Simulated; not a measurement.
# Nudged elastic band, with input and output: WHClF$_{5}$

WHClF$_{5}$, multiplicity 2, computed with UKS PBE/def2-SVP.

It belongs to a series of runs on one base structure; here: band between the two ends. Figures and captions count atoms from 1; the log counts them from 0 in places.

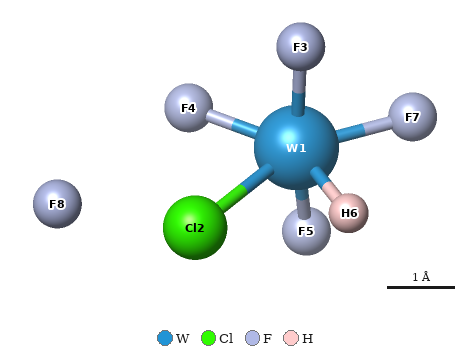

**Figure 1.** The starting structure (ball-and-stick view, seen at a tilt; atoms are numbered from 1 in the order of the input). Sticks mark near contacts. Bond lengths as drawn: Cl–W 2.36 Å, F–W 1.85 to 1.88 Å and H–W 1.72 Å.

**Results in brief**

```tsv
quantity	value
outcome	converged
highest image above the start	0.000 eV
highest image above the end	0.163 eV
hardware	4 threads of Arm Neoverse V1, 24 GiB of memory available, shared host
wall time	5.9 min (CPU time 22 min)
peak memory	0.37 GiB
```

Whether the highest image is a saddle point, and of what order, was not checked.

**Input file**
```yaml
crystal:
  periodic: [false, false, false]
  atoms:
    - { symbol: W, position_ang: [0.0, 0.070354, 0.065839] }
    - { symbol: Cl, position_ang: [0.0, -0.836158, 2.240418] }
    - { symbol: F, position_ang: [1.840397, 0.193621, -0.118704] }
    - { symbol: F, position_ang: [0.0, 1.655206, 1.076787] }
    - { symbol: F, position_ang: [-1.840397, 0.193621, -0.118704] }
    - { symbol: H, position_ang: [0.0, -1.646052, 0.058938] }
    - { symbol: F, position_ang: [0.0, -0.140899, -1.790244] }
    - { symbol: F, position_ang: [0.0, 0.640308, 3.815669] }
magnetization:
  spin_polarized: true
  initial_magnetization: 1
basis:
  gaussian: { orbitals: def2-SVP }
hamiltonian:
  xc: pbe
neb:
  order_check: false
  images: 5
  f_tol: 0.05
  max_iterations: 60
  final_atoms:
    - { symbol: W, position_ang: [0.1203864, 0.06710278, 0.19075782] }
    - { symbol: Cl, position_ang: [-0.08570673, -1.02352315, 2.24792922] }
    - { symbol: F, position_ang: [1.67435376, 0.37616688, -0.80168975] }
    - { symbol: F, position_ang: [0.79649813, 1.50878608, 1.15993146] }
    - { symbol: F, position_ang: [-1.65501133, 0.58534552, 0.42170384] }
    - { symbol: H, position_ang: [0.73039168, -1.51879997, 0.1225222] }
    - { symbol: F, position_ang: [-0.54699186, -0.44523288, -1.47865277] }
    - { symbol: F, position_ang: [-1.03392004, 0.58015574, 3.367497] }
  initial_path:
    images:
      - { positions_ang: [[0.0, 0.070354, 0.065839], [0.0, -0.836158, 2.240418], [1.840397, 0.193621, -0.118704], [0.0, 1.655206, 1.076787], [-1.840397, 0.193621, -0.118704], [0.0, -1.646052, 0.058938], [0.0, -0.140899, -1.790244], [0.0, 0.640308, 3.815669]] }
      - { positions_ang: [[0.0, 0.05446837, 0.04383591], [0.0, -0.58041175, 2.37302519], [1.843598, 0.13664637, -0.07919276], [0.0, 1.7273316, 0.73920153], [-1.843598, 0.13664637, -0.07919276], [0.0, -1.66279029, 0.01933876], [0.0, -0.06496667, -1.80984798], [0.0, 0.38307701, 4.02283112]] }
      - { positions_ang: [[0.0, 0.03858274, 0.02183282], [0.0, -0.32466551, 2.50563237], [1.846799, 0.07967174, -0.03968152], [0.0, 1.79945719, 0.40161606], [-1.846799, 0.07967174, -0.03968152], [0.0, -1.67952858, -0.02026049], [0.0, 0.01096565, -1.82945197], [0.0, 0.12584602, 4.22999323]] }
      - { positions_ang: [[0.0, 0.02269711, -0.00017027], [0.0, -0.06891926, 2.63823956], [1.85, 0.02269711, -0.00017027], [0.0, 1.87158279, 0.06403059], [-1.85, 0.02269711, -0.00017027], [0.0, -1.69626687, -0.05985973], [0.0, 0.08689798, -1.84905595], [0.0, -0.13138497, 4.43715535]] }
      - { positions_ang: [[0.0401288, 0.037499, 0.06347242], [-0.02856891, -0.38712056, 2.50813611], [1.79145125, 0.14052037, -0.26734343], [0.26549938, 1.75065055, 0.42933088], [-1.78500378, 0.21024658, 0.14045443], [0.24346389, -1.63711124, 0.00093425], [-0.18233062, -0.09047898, -1.72558823], [-0.34464001, 0.10579527, 4.08060257]] }
      - { positions_ang: [[0.0802576, 0.05230089, 0.12711512], [-0.05713782, -0.70532185, 2.37803266], [1.73290251, 0.25834362, -0.53451659], [0.53099875, 1.62971832, 0.79463117], [-1.72000756, 0.39779605, 0.28107914], [0.48692779, -1.5779556, 0.06172822], [-0.36466124, -0.26785593, -1.6021205], [-0.68928003, 0.3429755, 3.72404978]] }
      - { positions_ang: [[0.1203864, 0.06710278, 0.19075782], [-0.08570673, -1.02352315, 2.24792922], [1.67435376, 0.37616688, -0.80168975], [0.79649813, 1.50878608, 1.15993146], [-1.65501133, 0.58534552, 0.42170384], [0.73039168, -1.51879997, 0.1225222], [-0.54699186, -0.44523288, -1.47865277], [-1.03392004, 0.58015574, 3.367497]] }
```

Launched with:
```bash
dft run input.yaml --threads 4 --pin off --max-ram 5120MiB --backend cpu --events-out ev --progress --plain --runs-dir out
```

**Log**
```
Engine: dft, aarch64-unknown-linux-gnu
Functional definition: PBE
  parameter kappa = 0.804
  parameter beta = 0.06672455060314922
  exchange = pbe_x(kappa = kappa, mu = beta*pi^2/3)
  correlation = pbe_c(beta = beta)
1300 factors; their error is unknown
mean field evaluation 1: about -27906.6224 eV, gradient 6.0e1 eV
mean field evaluation 2: about -27440.3229 eV, gradient 2.3e2 eV
mean field evaluation 4: about -27919.5662 eV, gradient 1.3e1 eV
mean field evaluation 8: about -27920.5927 eV, gradient 3.5e0 eV
mean field evaluation 16: about -27920.5752 eV, gradient 8.7e-2 eV
mean field evaluation 32: about -27917.5452 eV, gradient 1.7e1 eV
mean field evaluation 64: about -27917.4530 eV, gradient 1.7e0 eV
mean field evaluation 96: about -27917.5109 eV, gradient 8.2e-1 eV
mean field evaluation 128: about -27917.5236 eV, gradient 5.9e0 eV
mean field -27920.57519948 eV, -1026.0622133353 hartree, gradient 2.9e-5 eV, S^2 0.754603; 8 other end points of the search recorded, 0 dependent functions left out
the calculation of the forces begins
reference -27920.57526835 eV, -1026.0622158664 hartree; 39, 38 occupied and 86, 87 virtual orbitals, 1300 factors
1300 factors; their error is unknown
mean field evaluation 160: about -27920.6893 eV, gradient 4.9e0 eV
mean field evaluation 192: about -27918.7952 eV, gradient 8.0e0 eV
mean field -27920.73887120 eV, -1026.0682281599 hartree, gradient 6.1e-5 eV, S^2 0.752568; 5 other end points of the search recorded, 0 dependent functions left out
[... from here on the field's lines of each further geometry are left out, up to the last ...]
NEB iter   1: max|band force component| = 5.407e0 eV/Å  barrier→ = 1.6944 eV  barrier← = 1.8581 eV  Δτ_max = 0.1977 Å  (2055 SCF iters)
NEB iter   2: max|band force component| = 3.029e0 eV/Å  barrier→ = 1.1520 eV  barrier← = 1.3157 eV  Δτ_max = 0.2000 Å  (239 SCF iters)
NEB iter   3: max|band force component| = 1.388e0 eV/Å  barrier→ = 0.8047 eV  barrier← = 0.9684 eV  Δτ_max = 0.2000 Å  (225 SCF iters)
NEB iter   4: max|band force component| = 1.778e0 eV/Å  barrier→ = 0.5615 eV  barrier← = 0.7252 eV  Δτ_max = 0.1013 Å  (236 SCF iters)
NEB iter   5: max|band force component| = 1.403e0 eV/Å  barrier→ = 0.4051 eV  barrier← = 0.5687 eV  Δτ_max = 0.2000 Å  (227 SCF iters)
NEB iter   6: max|band force component| = 1.287e0 eV/Å  barrier→ = 0.2890 eV  barrier← = 0.4527 eV  Δτ_max = 0.1850 Å  (220 SCF iters)
NEB iter   7: max|band force component| = 7.251e-1 eV/Å  barrier→ = 0.1096 eV  barrier← = 0.2733 eV  Δτ_max = 0.2000 Å  (223 SCF iters)
NEB iter   8: max|band force component| = 6.440e-1 eV/Å  barrier→ = 0.0129 eV  barrier← = 0.1765 eV  Δτ_max = 0.2000 Å  (223 SCF iters)
NEB iter   9: max|band force component| = 3.614e-1 eV/Å  barrier→ = -0.0412 eV  barrier← = 0.1225 eV  CI = image 1  Δτ_max = 0.1220 Å  (213 SCF iters)
NEB iter  10: max|band force component| = 5.091e-1 eV/Å  barrier→ = -0.0137 eV  barrier← = 0.1500 eV  CI = image 1  Δτ_max = 0.0614 Å  (211 SCF iters)
NEB iter  11: max|band force component| = 1.951e-1 eV/Å  barrier→ = -0.0080 eV  barrier← = 0.1557 eV  CI = image 1  Δτ_max = 0.1074 Å  (195 SCF iters)
NEB iter  12: max|band force component| = 1.006e-1 eV/Å  barrier→ = -0.0019 eV  barrier← = 0.1617 eV  CI = image 1  Δτ_max = 0.0265 Å  (203 SCF iters)
NEB iter  13: max|band force component| = 8.599e-2 eV/Å  barrier→ = -0.0004 eV  barrier← = 0.1632 eV  CI = image 1  Δτ_max = 0.0214 Å  (199 SCF iters)
the calculation of the forces begins
reference -27920.72685323 eV, -1026.0677865077 hartree; 39, 38 occupied and 86, 87 virtual orbitals, 1300 factors
1300 factors; their error is unknown
mean field evaluation 1344: about -27920.5756 eV, gradient 1.2e-5 eV
mean field evaluation 1376: about -27900.3969 eV, gradient 3.9e1 eV
mean field evaluation 1408: about -27920.2849 eV, gradient 5.2e0 eV
mean field -27920.57564864 eV, -1026.0622298415 hartree, gradient 2.6e-5 eV, S^2 0.754629; 5 other end points of the search recorded, 0 dependent functions left out
the calculation of the forces begins
reference -27920.57571750 eV, -1026.0622323721 hartree; 39, 38 occupied and 86, 87 virtual orbitals, 1300 factors
NEB iter  14: max|band force component| = 2.427e-2 eV/Å  barrier→ = -0.0004 eV  barrier← = 0.1632 eV  CI = image 1  Δτ_max = 0.0000 Å  (877 SCF iters)
```

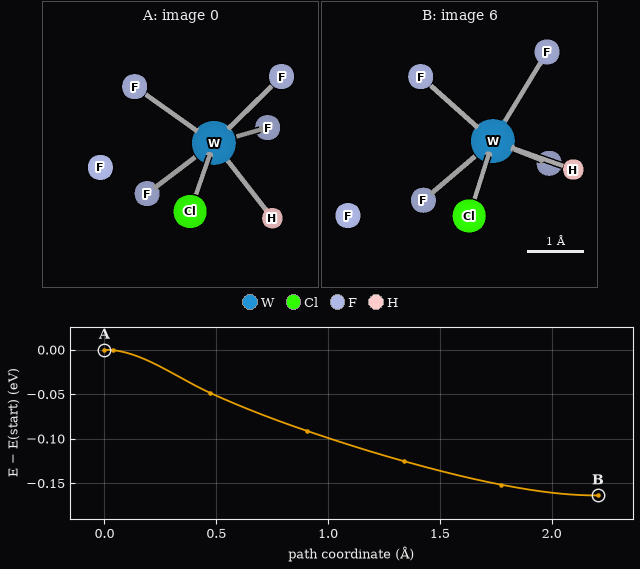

**Figure 2.** Images of the last band (counted from 0; ball-and-stick, seen at a tilt) above the energy along the path; the line is a cubic interpolation that uses the forces. No image lies above both ends; the end is 0.164 eV below the start. The path is 2.21 Å long. The band converged in 14 iterations.

```
Total energy: -27920.57571750 eV, -1026.0622323721 hartree
Atom 0 at    -0.006506     0.070537     0.064067 Å, force    -0.012924    -0.016803     0.022414 eV/Å
Atom 1 at    -0.000574    -0.831976     2.241488 Å, force    -0.017550     0.010796    -0.004206 eV/Å
Atom 2 at     1.831696     0.205935    -0.131086 Å, force     0.007505     0.010026    -0.010948 eV/Å
Atom 3 at     0.000083     1.655949     1.074242 Å, force     0.015715     0.005574    -0.001954 eV/Å
Atom 4 at    -1.849277     0.172762    -0.106847 Å, force    -0.006202    -0.000820     0.003680 eV/Å
Atom 5 at     0.042069    -1.645879     0.063373 Å, force     0.011964     0.002079     0.000517 eV/Å
Atom 6 at    -0.019895    -0.142671    -1.791523 Å, force     0.001753    -0.001329    -0.001025 eV/Å
Atom 7 at     0.002404     0.645343     3.816284 Å, force    -0.000260    -0.009523    -0.008477 eV/Å
Dipole moment:    -0.005464    -0.235832    -0.580550 e Å
this run last wrote the band of iteration 14 to [file]
```

**The last band as extended XYZ (Å, eV, eV/Å)**
```
8
Properties=species:S:1:pos:R:3:forces:R:3 image=0 energy=-27920.57520
W     0.0000    0.0704    0.0658    0.0000   0.0065  -0.0189
Cl    0.0000   -0.8362    2.2404    0.0000   0.0097  -0.0029
F     1.8404    0.1936   -0.1187   -0.0048   0.0002   0.0008
F     0.0000    1.6552    1.0768    0.0000   0.0083   0.0122
F    -1.8404    0.1936   -0.1187    0.0048   0.0002   0.0008
H     0.0000   -1.6461    0.0589    0.0000  -0.0156   0.0087
F     0.0000   -0.1409   -1.7902    0.0000  -0.0017   0.0040
F     0.0000    0.6403    3.8157    0.0000  -0.0077  -0.0048
8
Properties=species:S:1:pos:R:3:forces:R:3 image=1 energy=-27920.57565
W    -0.0065    0.0705    0.0641   -0.0129  -0.0168   0.0224
Cl   -0.0006   -0.8320    2.2415   -0.0175   0.0108  -0.0042
F     1.8317    0.2059   -0.1311    0.0075   0.0100  -0.0109
F     0.0001    1.6559    1.0742    0.0157   0.0056  -0.0020
F    -1.8493    0.1728   -0.1068   -0.0062  -0.0008   0.0037
H     0.0421   -1.6459    0.0634    0.0120   0.0021   0.0005
F    -0.0199   -0.1427   -1.7915    0.0018  -0.0013  -0.0010
F     0.0024    0.6453    3.8163   -0.0003  -0.0095  -0.0085
8
Properties=species:S:1:pos:R:3:forces:R:3 image=2 energy=-27920.62366
W    -0.0379    0.0597    0.0840   -0.0072   0.0043  -0.0050
Cl   -0.1385   -0.8425    2.2465   -0.0527  -0.0053   0.0091
F     1.7815    0.2680   -0.2546   -0.0127   0.0079  -0.0297
F     0.1464    1.6636    1.0402    0.0480  -0.0052  -0.0035
F    -1.8909    0.1764   -0.0144    0.0005   0.0202   0.0200
H     0.3469   -1.6081    0.1010    0.0801   0.0117   0.0079
F    -0.1704   -0.2133   -1.7582   -0.0323  -0.0195   0.0085
F    -0.0371    0.6262    3.7856   -0.0237  -0.0141  -0.0073
8
Properties=species:S:1:pos:R:3:forces:R:3 image=3 energy=-27920.66641
W    -0.0155    0.0576    0.1055    0.0125  -0.0229  -0.0131
Cl   -0.1559   -0.8929    2.2374   -0.0168  -0.0092  -0.0091
F     1.7495    0.3159   -0.4424    0.0088   0.0142  -0.0391
F     0.3134    1.6360    1.0561    0.0264   0.0014   0.0087
F    -1.8634    0.2956    0.1037    0.0018   0.0242   0.0273
H     0.5030   -1.5686    0.1072    0.0300   0.0183   0.0061
F    -0.3132   -0.3004   -1.7036   -0.0232  -0.0229   0.0171
F    -0.2180    0.5867    3.7660   -0.0394  -0.0031   0.0022
8
Properties=species:S:1:pos:R:3:forces:R:3 image=4 energy=-27920.70043
W     0.0356    0.0546    0.1265    0.0090  -0.0049  -0.0041
Cl   -0.1774   -0.9258    2.2340    0.0023  -0.0047   0.0020
F     1.7444    0.3170   -0.5805   -0.0030   0.0094  -0.0282
F     0.4897    1.5971    1.0781    0.0269  -0.0024   0.0096
F    -1.7903    0.4314    0.1827    0.0041   0.0151   0.0217
H     0.5924   -1.5548    0.1316    0.0191   0.0012   0.0017
F    -0.3880   -0.3916   -1.6379   -0.0178  -0.0130   0.0070
F    -0.5065    0.6021    3.6955   -0.0406  -0.0007  -0.0098
8
Properties=species:S:1:pos:R:3:forces:R:3 image=5 energy=-27920.72678
W     0.0774    0.0611    0.1547    0.0071   0.0054   0.0057
Cl   -0.1233   -0.9804    2.2328    0.0073  -0.0059   0.0003
F     1.7052    0.3602   -0.7131   -0.0023   0.0064  -0.0172
F     0.6406    1.5565    1.1195    0.0147  -0.0136  -0.0028
F    -1.7268    0.5104    0.3091    0.0051   0.0062   0.0160
H     0.6768   -1.5312    0.1173    0.0065   0.0032   0.0013
F    -0.4820   -0.4247   -1.5616   -0.0092  -0.0037   0.0108
F    -0.7680    0.5782    3.5714   -0.0292   0.0019  -0.0141
8
Properties=species:S:1:pos:R:3:forces:R:3 image=6 energy=-27920.73887
W     0.1204    0.0671    0.1908    0.0074  -0.0314   0.0229
Cl   -0.0857   -1.0235    2.2479   -0.0069   0.0204  -0.0108
F     1.6744    0.3762   -0.8017    0.0051   0.0068  -0.0014
F     0.7965    1.5088    1.1599    0.0043   0.0053   0.0031
F    -1.6550    0.5853    0.4217   -0.0074   0.0018  -0.0010
H     0.7304   -1.5188    0.1225    0.0010   0.0029  -0.0084
F    -0.5470   -0.4452   -1.4787   -0.0061  -0.0017  -0.0039
F    -1.0339    0.5802    3.3675    0.0027  -0.0041  -0.0005
```
